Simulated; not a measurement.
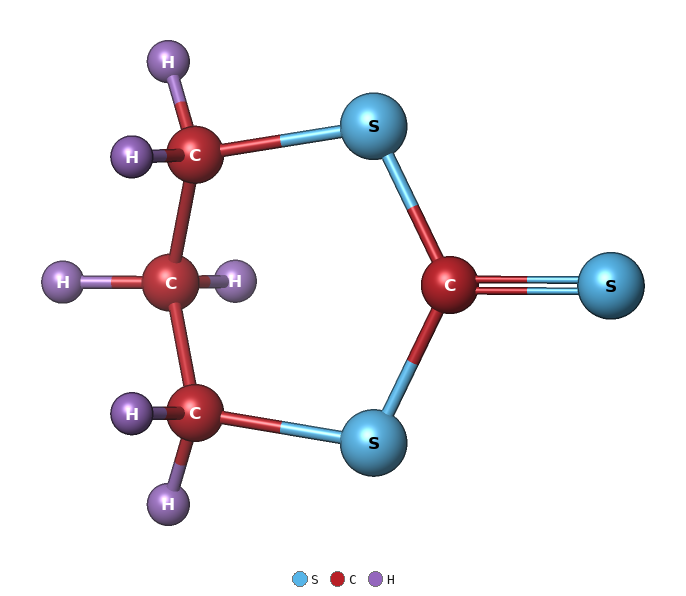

The picture shows the input geometry.

The calculation was set up as follows.

```yaml
crystal:
  periodic: [false, false, false]
  atoms:
    - {symbol: S, position_ang: [2.398371, -2.816651, -0.107148]}
    - {symbol: C, position_ang: [1.355334, -1.558604, -0.004010]}
    - {symbol: S, position_ang: [-0.240348, -1.900979, 0.556510]}
    - {symbol: C, position_ang: [-1.156602, -0.338095, 0.640191]}
    - {symbol: C, position_ang: [-0.798487, 0.662429, -0.434563]}
    - {symbol: C, position_ang: [0.604627, 1.195751, -0.257853]}
    - {symbol: S, position_ang: [1.919391, -0.020074, -0.544720]}
    - {symbol: H, position_ang: [-2.199795, -0.649496, 0.554912]}
    - {symbol: H, position_ang: [-1.020348, 0.098108, 1.633138]}
    - {symbol: H, position_ang: [-0.918074, 0.218979, -1.426499]}
    - {symbol: H, position_ang: [-1.495934, 1.504122, -0.364788]}
    - {symbol: H, position_ang: [0.731128, 1.623470, 0.740063]}
    - {symbol: H, position_ang: [0.820726, 1.981051, -0.985246]}
basis:
  gaussian: {orbitals: "6-31G*"}
hamiltonian: {xc: {name: BLYP}}
md: {timestep: 0.5 fs, n_steps: 50, ensemble: nve, temperature: 700, initial_velocities: maxwell_boltzmann, seed: 428}
```

Command:

```sh
dft run in.yaml --threads 2 --pin off --events-out ev --progress --plain --max-ram 31744MiB --backend cpu
```

Result (its end):

```
mean field -36747.39104541 eV, -1350.4417126426 hartree, gradient 7.4e-6 eV, S^2 0.000000; 1 other end points of the search recorded, 0 dependent functions left out
the calculation of the forces begins
reference -36747.39140315 eV, -1350.4417257894 hartree; 39, 39 occupied and 90, 90 virtual orbitals, 1554 factors
md step    50: t =    25.00 fs  T =   456.1 K  F+E_penalty+E_count = -36747.39104541 eV  E_kin = 0.648561 eV  conserved = -36746.74248456 eV  (56 SCF iters)
Total energy: -36747.39140315 eV, -1350.4417257894 hartree
Atom 0 at     2.419304    -2.873591    -0.147142 Å, force    -0.784524     0.942262     0.191077 eV/Å
Atom 1 at     1.321333    -1.550063     0.020027 Å, force     1.807916    -0.750257    -0.625190 eV/Å
Atom 2 at    -0.257267    -1.947619     0.555037 Å, force    -1.298310     0.335570     0.906310 eV/Å
Atom 3 at    -1.241717    -0.278165     0.718887 Å, force    -0.348551    -1.227768     0.154434 eV/Å
Atom 4 at    -0.812345     0.615327    -0.402006 Å, force     0.785967    -0.163993    -2.419471 eV/Å
Atom 5 at     0.586124     1.328876    -0.404092 Å, force    -0.089748     0.053612     1.398174 eV/Å
Atom 6 at     1.982248     0.021085    -0.489137 Å, force    -0.226085     0.265577    -0.084181 eV/Å
Atom 7 at    -2.344913    -0.575268     0.636890 Å, force     1.263408     0.176833    -0.149361 eV/Å
Atom 8 at    -1.140302     0.210784     1.691112 Å, force     0.358800    -0.188870     0.453349 eV/Å
Atom 9 at    -0.829398    -0.003981    -1.364415 Å, force    -0.346662     0.799202     0.770284 eV/Å
Atom 10 at    -1.576308     1.364282    -0.460318 Å, force    -0.668560     1.037151    -0.393653 eV/Å
Atom 11 at     0.743386     1.858438     0.599260 Å, force    -0.152615    -0.247794    -1.186977 eV/Å
Atom 12 at     0.743318     2.066418    -1.269445 Å, force    -0.301036    -1.031525     0.985206 eV/Å
Dipole moment:    -0.871497     0.981839     0.071968 e Å
```

The calculation finished and met its thresholds.

The run behind this (13 atoms in its input) took 2.3 min on 2 threads of AMD EPYC 7R13. The host was shared, so the time is rough. The program was a development build.
